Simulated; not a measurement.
**Lattice dynamics of PbO (model cell, started as CsCl type)**

Aim: the vibrations of PbO (model cell, started as CsCl type), their spectra, and whether the structure is stable.

Calculated with an electronic-structure code; DFT LDA, scalar-relativistic, plane waves, PAW.

The structure was built from a prototype and need not be the compound's stable phase.

## 1. The structure

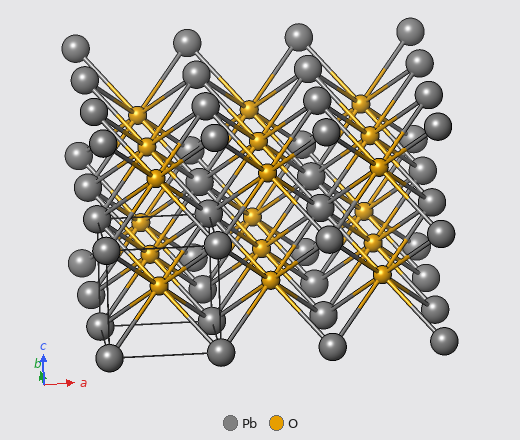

Start, viewed slightly off an axis; lead grey, oxygen orange. 3×3×2 cells are drawn. Some periodic images of atoms are drawn too.

## 2. Relaxation, k-mesh 8×8×8

The cell and atoms are relaxed, since residual forces and stress would shift the frequencies.

Input file input.yaml:

```yaml
crystal:
  lattice:
    - [3.1103, 0.0, 0.0]
    - [0.0, 3.1103, 0.0]
    - [0.0, 0.0, 3.1103]
  atoms:
    - { symbol: Pb, position: [0.0, 0.0, 0.0] }
    - { symbol: O, position: [0.5, 0.5, 0.5] }
kpoints:
  mp_grid: { grid: [8, 8, 8] }
hamiltonian:
  xc: lda
scf:
  occupations: { method: gaussian, width: 0.02 }
output:
  forces: true
  stress: true
  eigenvalues: true
  write_density: true
  write_potential: true
  elf: true
  volumetric_format: npy
relax:
  adjacent_minimum: "off"
  f_tol: 0.005
  max_steps: 80
  cell: { stress_tol: 0.05 }
```

Command:

```
> dft run input.yaml --threads 4 --pin off --max-ram 7168MiB --backend cpu --events-out ev --progress --plain --runs-dir out
```

Numbers of over 12 decimals in the logs are rounded to 6 here.

Output:

```text
Engine: dft, aarch64-unknown-linux-gnu
Pseudopotentials: kind: paw
Pseudopotential: Pb, paw, valence charge 14, recommended cutoff 420 eV (normal), Pb.paw
Pseudopotential: O, paw, valence charge 6, recommended cutoff 420 eV (normal), O.paw
Functional definition: SPW92
  exchange = slater_x
  correlation = pw_c
Crystal: 2 atoms, lattice volume = 30.089 Å³
Basis set: ecut = 420 eV, 619 PW (Γ)
Bands: 14, of which v1, the nominal top of the filled ones, is band 10 counted from 1 (9 counted from 0)
Symmetry: 48 space group operations
Space group: Pm-3m (ITA 221), of the structure as read, at distance tolerance 3.1e-5 Å
k-points: 35 of 512
Non-local potential: Pb, projectors of the file, l = 0: 2, l = 1: 2, l = 2: 2, l = 3: 2
Non-local potential: O, projectors of the file, l = 0: 2, l = 1: 2, l = 2: 1
PAW form: soft (Blöchl's): semilocal exchange-correlation on the pseudo side does not see the compensation charge
PAW frozen core: Pb, regenerated for the run's functional, and the local potential with it (the file was generated under x = pbe(κ = 0.804, μ = 0.219515), c = pbe(β = 0.066725))
PAW frozen core: O, regenerated for the run's functional, and the local potential with it (the file was generated under x = pbe(κ = 0.804, μ = 0.219515), c = pbe(β = 0.066725))
PAW one-centre angular grid: Pb, 590 points (default); XC on 64 Gauss nodes
PAW one-centre angular grid: O, 110 points (default); XC on 64 Gauss nodes
Initial density: superposition of atomic densities (neutral atoms: chi_scale 0, normalization atom), corrected by the library's trained network
Initial wavefunctions: pseudopotential atomic-orbital guess
Functional: x = slater, c = lda
SCF iter   1: F=—  HF=-12156.379599 eV  |F-HF|=—  |Δ(HF+E_count)|=         —  Δρ=1.32e-2  dr2=4.83e-2  ethr=1.77e-3  ⟨swp⟩=6.4  Hψ=2908  notcnv=0
preconditioner: auto → none  [insulator: Δε(μ)=0.389 eV  Ē_g=18.089 eV  σ=0.020 eV  W_gap=1.00  n_scr=6 (ndim 8)  ℏωp=30.3 eV  f_vac=0.000  D(μ)=0.00/eV (n_scr^D=0)  ε∞_Penn≈3.8]
SCF iter   2: F=—  HF=-12156.368936 eV  |F-HF|=—  |Δ(HF+E_count)|=   1.07e-2  Δρ=4.48e-3  dr2=7.15e-3  ethr=2.42e-4  ⟨swp⟩=2.1  Hψ=916  notcnv=0
SCF iter   3: F=—  HF=-12156.367474 eV  |F-HF|=—  |Δ(HF+E_count)|=   1.46e-3  Δρ=7.49e-4  dr2=1.70e-4  ethr=3.58e-5  ⟨swp⟩=2.1  Hψ=643  notcnv=0
SCF iter   4: F=—  HF=-12156.367440 eV  |F-HF|=—  |Δ(HF+E_count)|=   3.39e-5  Δρ=1.10e-4  dr2=1.62e-6  ethr=8.51e-7  ⟨swp⟩=1.7  Hψ=528  notcnv=0
SCF iter   5: F=—  HF=-12156.367443 eV  |F-HF|=—  |Δ(HF+E_count)|=   2.29e-6  Δρ=1.77e-5  dr2=4.24e-8  ethr=8.12e-9  ⟨swp⟩=2.2  Hψ=638  notcnv=0
SCF iter   6: F=-12156.367443 eV  HF=-12156.367443 eV  |F-HF|=1.42e-10  |Δ(HF+E_count)|=   2.39e-8  Δρ=9.99e-7  dr2=1.92e-10  ethr=2.12e-10  ⟨swp⟩=6.7  Hψ=3259  notcnv=0
SCF 1 converged in 6 iterations: F = -12156.367443 eV  dr2 = 1.92e-10
  greatest PAW one-centre occupation: 0.982 electrons in one spin orbital (limit 2), on the Pb atom at site 0 (counted from 0), in its partial waves of l = 2
relax step   1: F+E_penalty+E_count = -12156.36744269 eV  Δ(F+E_penalty+E_count) = +0.000e0 eV  max|allowed force component| = 9.138e-30 eV/Å  Δτ_max = 0.0000 Å  P = +1.638 GPa  Ω = 30.089 Å³  (6 SCF iters, dr2 threshold 1.00e-7 eV, accepted)
Crystal: 2 atoms, lattice volume = 31.141 Å³
Initial density: handed on by an earlier stage of this run
Initial wavefunctions: those handed on with the density
iter 1 solved again at ethr=9.39e-6 eV; its pass at ethr=3.10e-3 eV (dr2=1.88e-3 eV) is discarded
SCF iter   1: F=—  HF=-12156.360440 eV  |F-HF|=—  |Δ(HF+E_count)|=         —  Δρ=2.70e-3  dr2=1.82e-3  ethr=9.39e-6  ⟨swp⟩=1.5  Hψ=3651  notcnv=0
preconditioner: auto → none  [insulator: Δε(μ)=0.427 eV  Ē_g=17.930 eV  σ=0.020 eV  W_gap=1.00  n_scr=6 (ndim 8)  ℏωp=29.8 eV  f_vac=0.000  D(μ)=0.00/eV (n_scr^D=0)  ε∞_Penn≈3.8]
SCF iter   2: F=—  HF=-12156.360128 eV  |F-HF|=—  |Δ(HF+E_count)|=   3.12e-4  Δρ=8.89e-4  dr2=2.35e-4  ethr=9.12e-6  ⟨swp⟩=2.0  Hψ=601  notcnv=0
SCF iter   3: F=—  HF=-12156.360091 eV  |F-HF|=—  |Δ(HF+E_count)|=   3.70e-5  Δρ=9.52e-5  dr2=2.59e-6  ethr=1.18e-6  ⟨swp⟩=2.1  Hψ=599  notcnv=0
SCF iter   4: F=—  HF=-12156.360094 eV  |F-HF|=—  |Δ(HF+E_count)|=   2.70e-6  Δρ=1.91e-5  dr2=1.48e-7  ethr=1.29e-8  ⟨swp⟩=2.7  Hψ=809  notcnv=0
iter 5 did not close the SCF: its close was put off for the readings that it lacked (scf_convergence_deferred on its scf_iter line)
SCF iter   5: F=-12156.360094 eV  HF=-12156.360094 eV  |F-HF|=5.57e-10  |Δ(HF+E_count)|=   3.24e-8  Δρ=4.75e-6  dr2=2.90e-9  ethr=7.41e-10  ⟨swp⟩=2.5  Hψ=832  notcnv=0
SCF iter   6: F=-12156.360094 eV  HF=-12156.360094 eV  |F-HF|=7.28e-12  |Δ(HF+E_count)|=  7.09e-10  Δρ=2.96e-7  dr2=9.10e-12  ethr=1.45e-11  ⟨swp⟩=6.0  Hψ=2904  notcnv=0
SCF 2 converged in 6 iterations: F = -12156.360094 eV  dr2 = 9.10e-12
relax step   2: F+E_penalty+E_count = -12156.36009393 eV  Δ(F+E_penalty+E_count) = +7.349e-3 eV  max|allowed force component| = 2.268e-30 eV/Å  Δτ_max = 0.0000 Å  P = -2.615 GPa  Ω = 31.141 Å³  energy of the carried Pulay correction = -3.715e-3 eV  (6 SCF iters, dr2 threshold 2.00e-7 eV, rejected (line search))
Crystal: 2 atoms, lattice volume = 30.486 Å³
iter 1 solved again at ethr=3.36e-6 eV; its pass at ethr=3.10e-3 eV (dr2=6.73e-4 eV) is discarded
SCF iter   1: F=—  HF=-12156.368084 eV  |F-HF|=—  |Δ(HF+E_count)|=         —  Δρ=1.61e-3  dr2=6.21e-4  ethr=3.36e-6  ⟨swp⟩=2.1  Hψ=3646  notcnv=0
preconditioner: auto → none  [insulator: Δε(μ)=0.434 eV  Ē_g=18.066 eV  σ=0.020 eV  W_gap=1.00  n_scr=6 (ndim 8)  ℏωp=30.1 eV  f_vac=0.000  D(μ)=0.00/eV (n_scr^D=0)  ε∞_Penn≈3.8]
SCF iter   2: F=—  HF=-12156.367976 eV  |F-HF|=—  |Δ(HF+E_count)|=   1.08e-4  Δρ=5.13e-4  dr2=7.50e-5  ethr=3.10e-6  ⟨swp⟩=1.7  Hψ=570  notcnv=0
SCF iter   3: F=—  HF=-12156.367963 eV  |F-HF|=—  |Δ(HF+E_count)|=   1.32e-5  Δρ=6.21e-5  dr2=1.28e-6  ethr=3.75e-7  ⟨swp⟩=1.9  Hψ=556  notcnv=0
SCF iter   4: F=—  HF=-12156.367960 eV  |F-HF|=—  |Δ(HF+E_count)|=   2.54e-6  Δρ=1.03e-5  dr2=3.88e-8  ethr=6.40e-9  ⟨swp⟩=2.5  Hψ=770  notcnv=0
SCF iter   5: F=—  HF=-12156.367960 eV  |F-HF|=—  |Δ(HF+E_count)|=   1.09e-8  Δρ=3.54e-6  dr2=1.59e-9  ethr=1.94e-10  ⟨swp⟩=2.3  Hψ=807  notcnv=0
SCF iter   6: F=—  HF=-12156.367960 eV  |F-HF|=—  |Δ(HF+E_count)|=  3.75e-10  Δρ=4.95e-7  dr2=3.67e-11  ethr=7.95e-12  ⟨swp⟩=2.2  Hψ=820  notcnv=0
SCF iter   7: F=-12156.367960 eV  HF=-12156.367960 eV  |F-HF|=3.64e-12  |Δ(HF+E_count)|=  7.28e-12  Δρ=3.35e-8  dr2=1.74e-13  ethr=1.00e-12  ⟨swp⟩=6.2  Hψ=2317  notcnv=0
SCF 3 converged in 7 iterations: F = -12156.367960 eV  dr2 = 1.74e-13
relax step   3: F+E_penalty+E_count = -12156.36796013 eV  Δ(F+E_penalty+E_count) = -5.174e-4 eV  max|allowed force component| = 3.353e-30 eV/Å  Δτ_max = 0.0000 Å  P = -0.057 GPa  Ω = 30.486 Å³  energy of the carried Pulay correction = -1.415e-3 eV  (7 SCF iters, accepted)
[...]
relax step   4: F+E_penalty+E_count = -12156.36801038 eV  Δ(F+E_penalty+E_count) = -5.025e-5 eV  max|allowed force component| = 1.874e-30 eV/Å  Δτ_max = 0.0000 Å  P = -0.001 GPa  Ω = 30.472 Å³  energy of the carried Pulay correction = -1.368e-3 eV  (7 SCF iters, accepted)
[...]
relax step   5: F+E_penalty+E_count = -12156.36950215 eV  Δ(F+E_penalty+E_count) = -1.492e-3 eV  max|allowed force component| = 1.643e-30 eV/Å  Δτ_max = 0.0000 Å  P = +0.071 GPa  Ω = 30.472 Å³  stress off target by 7.06e-2 GPa  SCF on the basis re-selected at this cell (its energy is not comparable with the rows above)  (6 SCF iters)
[...]
relax step   6: F+E_penalty+E_count = -12156.36944567 eV  Δ(F+E_penalty+E_count) = +5.648e-5 eV  max|allowed force component| = 3.813e-30 eV/Å  Δτ_max = 0.0000 Å  P = +0.002 GPa  Ω = 30.489 Å³  energy of the carried Pulay correction = -6.034e-5 eV  (7 SCF iters, accepted)
iter 1 solved again at ethr=7.05e-8 eV; its pass at ethr=3.10e-3 eV (dr2=1.41e-5 eV) is discarded
SCF iter   1: F=—  HF=-12156.369480 eV  |F-HF|=—  |Δ(HF+E_count)|=         —  Δρ=7.04e-5  dr2=3.12e-8  ethr=7.05e-8  ⟨swp⟩=3.2  Hψ=4429  notcnv=0
SCF iter   2: F=—  HF=-12156.369477 eV  |F-HF|=—  |Δ(HF+E_count)|=   2.80e-6  Δρ=3.52e-5  dr2=7.85e-9  ethr=1.56e-10  ⟨swp⟩=1.9  Hψ=745  notcnv=0
SCF iter   3: F=—  HF=-12156.369477 eV  |F-HF|=—  |Δ(HF+E_count)|=   2.40e-7  Δρ=9.27e-7  dr2=1.74e-10  ethr=3.92e-11  ⟨swp⟩=1.0  Hψ=490  notcnv=0
iter 4 did not close the SCF: its close was put off for the readings that it lacked (scf_convergence_deferred on its scf_iter line)
SCF iter   4: F=-12156.369477 eV  HF=-12156.369477 eV  |F-HF|=2.18e-11  |Δ(HF+E_count)|=  4.37e-11  Δρ=2.97e-7  dr2=1.85e-11  ethr=1.00e-12  ⟨swp⟩=2.3  Hψ=701  notcnv=0
iter 5 did not close the SCF: its close was put off for the readings that it lacked (scf_convergence_deferred on its scf_iter line)
SCF iter   5: F=-12156.369477 eV  HF=-12156.369477 eV  |F-HF|=1.82e-12  |Δ(HF+E_count)|=  3.64e-12  Δρ=8.17e-8  dr2=1.54e-12  ethr=1.00e-12  ⟨swp⟩=1.0  Hψ=490  notcnv=0
iter 6 did not close the SCF: its close was put off for the readings that it lacked (scf_convergence_deferred on its scf_iter line)
SCF iter   6: F=-12156.369477 eV  HF=-12156.369477 eV  |F-HF|=3.64e-12  |Δ(HF+E_count)|=    0.00e0  Δρ=1.20e-8  dr2=3.71e-14  ethr=1.00e-12  ⟨swp⟩=1.0  Hψ=491  notcnv=0
iter 7 did not close the SCF: its close was put off for the readings that it lacked (scf_convergence_deferred on its scf_iter line)
SCF iter   7: F=-12156.369477 eV  HF=-12156.369477 eV  |F-HF|=7.28e-12  |Δ(HF+E_count)|=  3.64e-12  Δρ=8.18e-10  dr2=1.31e-16  ethr=1.00e-12  ⟨swp⟩=1.0  Hψ=490  notcnv=0
SCF iter   8: F=-12156.369477 eV  HF=-12156.369477 eV  |F-HF|=7.28e-12  |Δ(HF+E_count)|=  1.09e-11  Δρ=6.54e-10  dr2=8.96e-17  ethr=1.00e-12  ⟨swp⟩=3.1  Hψ=1677  notcnv=0
SCF 7 converged in 8 iterations: F = -12156.369477 eV  dr2 = 8.96e-17
relax step   7: F+E_penalty+E_count = -12156.36947716 eV  Δ(F+E_penalty+E_count) = -3.149e-5 eV  max|allowed force component| = 1.775e-30 eV/Å  Δτ_max = 0.0000 Å  P = +0.004 GPa  Ω = 30.489 Å³  stress off target by 3.53e-3 GPa  SCF on the basis re-selected at this cell (its energy is not comparable with the rows above)  (8 SCF iters)
basis re-selected at this cell: Δ(F+E_penalty+E_count) = -3.149e-5 eV, ΔP = +0.002 GPa vs the last step (what re-selecting the basis moved, of the pressure what is left beyond the Pulay correction that the steps carried, after the strain that the cell walked since its last selection, with what the two solves' SCF thresholds leave and, on support functions, any second-order correction that the steps lacked; it is no m [...]
SCF converged after 8 iterations
Free energy (F): -12156.369477 eV
Harris-Foulkes:  -12156.369477 eV  (|F-HF|=7.28e-12)
Internal energy: -12156.369477 eV  (E = F + TS)
E sigma→0 (E₀):  -12156.369477 eV
Fermi energy:    12.195321 eV
--- Per-component energies (eV) ---
  E_band       = 15.789276
  E_kinetic    = 461.275116
  E_local      = -1056.578078  (includes V_loc(G=0)·N_el)
  E_nonlocal   = 404.195479
  E_hartree    = 401.618490
  E_xc         = -293.195429
  E_vxc        = -228.571374  (∫ρ·V_xc dr)
  E_paw        = -10246.164063  (= ΣΔE_a)
  E_vpaw       = -367.771306  (= ΣTr[D̂ρ^β])
  E_aug_tail   = 0.002458  (compensation charges beyond the density's cutoff)
  E_ewald      = -1827.542658
  E_core_change = 0.019208  (= ΣΔE_core)
  E_smearing   = -0.000000  (= −TS)
  E_closure    = 0.000000  (closes the sum)
  Σ components = -12156.369477   (vs F -12156.369477, Δ=0.00e0)
--- Forces (eV/Å), atoms counted from 1 ---
  atom   1  Pb    -0.00000000    -0.00000000    -0.00000000
  atom   2  O     -0.00000000    -0.00000000     0.00000000
  max |Σ_I F_I| component: 4.14e-30 eV/Å
--- Stress (GPa, compression-positive) ---
        0.003525       0.000000      -0.000000
        0.000000       0.003525       0.000000
       -0.000000       0.000000       0.003525
  P = ⅓ Tr σ = 0.0035 GPa (0.035 kbar)
--- Band table (eV; the first three rows and the last of 35) ---
  k-point 0: bands = [... 6 lower, 3.6715, 9.9694, 9.9694, 9.9694, 20.9784, 20.9784, 20.9784, 21.8786]
  k-point 1: bands = [... 6 lower, 3.5083, 10.0209, 10.0935, 10.0935, 18.7548, 20.8810, 20.8810, 21.9700]
  k-point 2: bands = [... 6 lower, 3.1112, 10.2463, 10.4037, 10.4037, 16.0979, 20.5856, 20.5856, 22.2360]
  k-point 34: bands = [... 6 lower, 8.9193, 9.5451, 9.5451, 9.5451, 12.5588, 12.5588, 12.5588, 25.6895]
--- Relaxed structure (5 steps of the walk, 4 accepted, 2 SCFs on fresh bases) ---
  F+E_penalty+E_count = -12156.36947716 eV   max|allowed force component| = 1.775e-30 eV/Å   (the final SCF, on the basis selected at the relaxed cell)
  cell:  # Å, volume = 30.4892 Å³
    - [3.124033, 0, 0]
    - [0, 3.124033, 0.0]
    - [0, 0.0, 3.124033]
  atoms:
    - { symbol: Pb, position: [0, 0, 0] }
    - { symbol: O, position: [0.5, 0.5, 0.5] }
```

The job ended after 2.4 s (4 threads of Arm Neoverse V2, shared host; peak memory 0.32 GiB).

The steps of the relaxation:

```csv
step,energy less that of the first step (eV),largest force component (eV/Å),pressure (GPa),volume (Å³)
1,0.0000,0.0000,1.64,30.09
2,0.0073,0.0000,-2.62,31.14
3,-0.0005,0.0000,-0.06,30.49
4,-0.0006,0.0000,0.00,30.47
5*,-0.0021,0.0000,0.07,30.47
6,-0.0020,0.0000,0.00,30.49
7*,-0.0020,0.0000,0.00,30.49
```

Relaxation steps marked * repeat the geometry before them on a plane-wave basis chosen anew for their cell, so energy and pressure can jump there. Relaxation step 2 was tried and not accepted.

The run keeps the 48 symmetry operations that it works with, so distortions that break them were not tested.

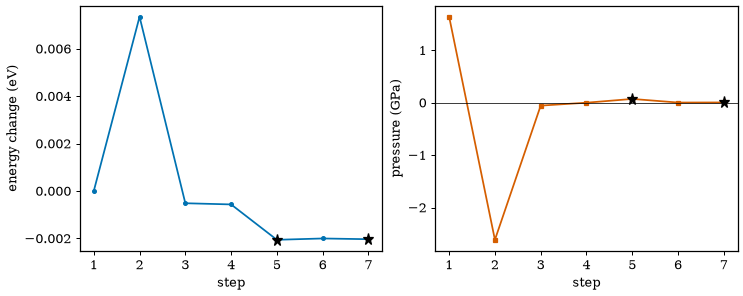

Energy and pressure along the relaxation. Stars mark steps on a basis chosen anew.

| conventional cell, symmetrised | before | after | change |
| --- | --- | --- | --- |
| a (Å) | 3.110 | 3.124 | +0.4 % |
| b (Å) | 3.110 | 3.124 | +0.4 % |
| c (Å) | 3.110 | 3.124 | +0.4 % |
| volume (Å³/atom) | 15.04 | 15.24 | +1.3 % |

Final coordinates:

```xyz
2
Lattice="3.1240 0.0000 0.0000 0.0000 3.1240 0.0000 0.0000 0.0000 3.1240" Properties=species:S:1:pos:R:3 pbc="T T T"
Pb    0.0000    0.0000    0.0000
O     1.5620    1.5620    1.5620
```

Numbers from this step:

```
pressure           : 0.003525 GPa
gap on the k-mesh  : 0.4357 eV
volume per atom    : 15.24 Å³
direct gap on mesh : 0.8216 eV
```

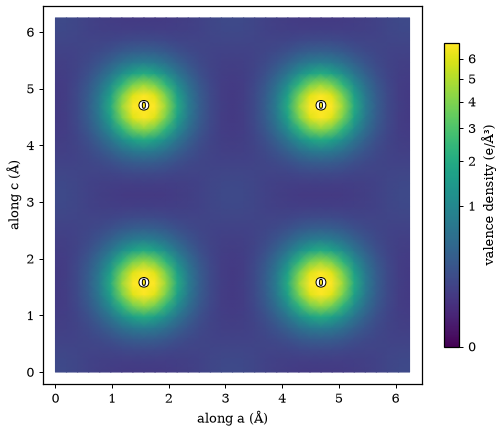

Valence density in the ac plane at fractional y = 0.500, with atoms of O within 0.2 Å of it. It is the smooth field of the valence electrons, not physical close to the nuclei. The colour scale is stretched toward low values.

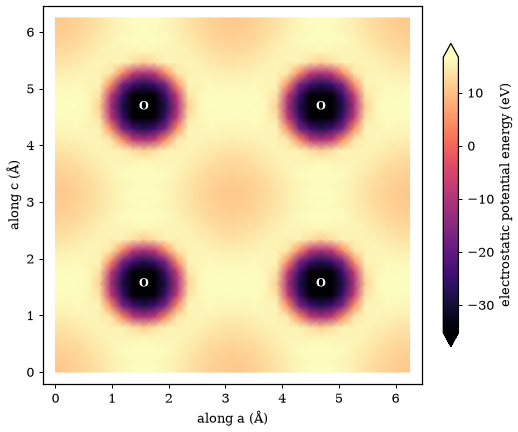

Electrostatic potential energy in the ac plane at fractional y = 0.500, with atoms of O within 0.2 Å of it. With pseudopotentials it is smooth inside the atoms' cores, unlike the true potential.

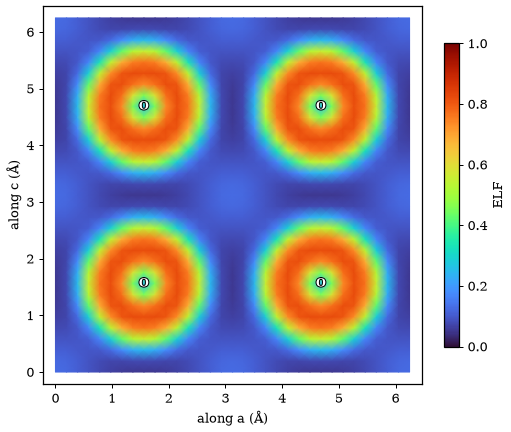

ELF in the ac plane at fractional y = 0.500, with atoms of O within 0.2 Å of it. It is the smooth field of the valence electrons, not physical close to the nuclei.

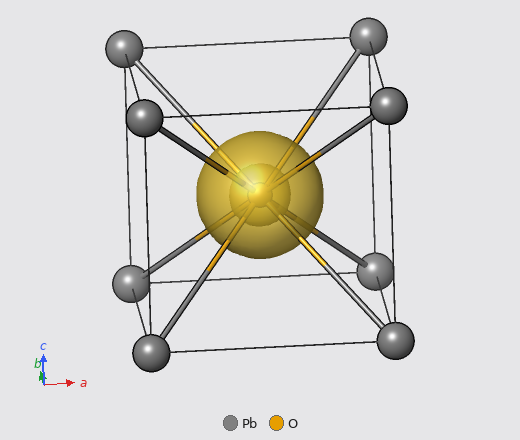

Surface of ELF = 0.74.

In this step the volume went from 15.04 to 15.24 Å³/atom.

## 3. Relaxation, k-mesh 10×10×10

The relaxation is repeated from its end, on the mesh and smearing that suit the cell and gap now reached.

input.yaml, the sections that differ from step 2:

```yaml
crystal:
  lattice:
    - [3.1240326287, 0.0, 0.0]
    - [0.0, 3.1240326287, 0.0]
    - [0.0, 0.0, 3.1240326287]
  atoms:
    - { symbol: Pb, position: [0.0, 0.0, 0.0] }
    - { symbol: O, position: [0.5, 0.5, 0.5] }
kpoints:
  mp_grid: { grid: [10, 10, 10] }
output:
  forces: true
  stress: true
  eigenvalues: true
# hamiltonian, scf, relax: as in step 2
```

Output:

```text
[...]
Crystal: 2 atoms, lattice volume = 30.489 Å³
Basis set: ecut = 420 eV, 619 PW (Γ)
Bands: 14, of which v1, the nominal top of the filled ones, is band 10 counted from 1 (9 counted from 0)
Symmetry: 48 space group operations
[...]
k-points: 56 of 1000
[...]
k-point 55: bands = [... 6 lower, 8.9187, 9.5479, 9.5479, 9.5479, 12.5585, 12.5585, 12.5585, 25.6910]
--- Relaxed structure (1 steps of the walk, 1 accepted, 1 SCFs on fresh bases) ---
[...]
cell:  # Å, volume = 30.4892 Å³
    - [3.1240326287, 0.0, 0.0]
    - [0.0, 3.1240326287, 0.0]
    - [0.0, 0.0, 3.1240326287]
  atoms:
    - { symbol: Pb, position: [0.0, 0.0, 0.0] }
    - { symbol: O, position: [0.5, 0.5, 0.5] }
[key lines of the parts left out:]
SCF converged after 7 iterations
Free energy (F): -12156.368260 eV
Fermi energy:    12.277643 eV
P = ⅓ Tr σ = 0.0164 GPa (0.164 kbar)
```

The job ended after 1 s (4 threads; peak memory 0.33 GiB).

Little changed from the start: no atom moved by 0.005 Å and no cell edge by 0.1 %.

Numbers from this step:

```
pressure           : 0.01640 GPa
gap on the k-mesh  : 0.2773 eV
direct gap on mesh : 0.3612 eV
```

In this step the volume went from 15.24 to 15.24 Å³/atom.

## 4. Tight relaxation

Phonons need a cell at rest on their own settings, so the relaxation is repeated with tight tolerances on forces and stress on the k mesh and occupations of the first response run.

input.yaml, the sections that differ from step 3:

```yaml
kpoints:
  mp_grid: { grid: [12, 12, 12] }
scf:
  occupations: { method: fixed }
relax:
  adjacent_minimum: "off"
  f_tol: 0.001
  max_steps: 60
  cell: { stress_tol: 0.01 }
# crystal, hamiltonian, output: as in step 3
```

Output:

```text
[...]
Crystal: 2 atoms, lattice volume = 30.489 Å³
Basis set: ecut = 420 eV, 619 PW (Γ)
Bands: 14, of which v1, the nominal top of the filled ones, is band 10 counted from 1 (9 counted from 0)
Symmetry: 48 space group operations
[...]
k-points: 84 of 1728
[...]
k-point 83: bands = [... 6 lower, 8.9149, 9.5469, 9.5469, 9.5469, 12.5560, 12.5560, 12.5560, 25.6877]
--- Relaxed structure (3 steps of the walk, 2 accepted, 1 SCFs on fresh bases) ---
[...]
cell:  # Å, volume = 30.4935 Å³
    - [3.124178, 0, 0]
    - [0, 3.124178, 0.0]
    - [0, 0.0, 3.124178]
  atoms:
    - { symbol: Pb, position: [0.0, 0, 0] }
    - { symbol: O, position: [0.5, 0.5, 0.5] }
[key lines of the parts left out:]
SCF converged after 5 iterations
Free energy (F): -12156.367764 eV
Fermi energy:    12.221645 eV
P = ⅓ Tr σ = 0.0007 GPa (0.007 kbar)
```

Run time: 2.3 s. Hardware: 4 threads; peak memory 0.34 GiB; 7.8 s of CPU time.

Little changed from the start: no atom moved by 0.005 Å and no cell edge by 0.1 %.

This step gave:

```
pressure           : 6.57e-4 GPa
gap on the k-mesh  : 0.07584 eV
volume per atom    : 15.25 Å³
direct gap on mesh : 0.07584 eV
```

The forces vanish by symmetry and the pressure is 0.001 GPa, within the tolerances set. The cell now holds 15.25 Å³/atom.

(Continued in part 2 of 2.)

[Logs are printed without paths, hosts, clocks, repeated set-up lines and the standing remarks that a program may print on its own settings, such as how far it seeks lower states.]

[Hosts, paths, dates, database ids (printed as entryN), source tags and the programs' standing remarks are cut or masked in the printed files.]
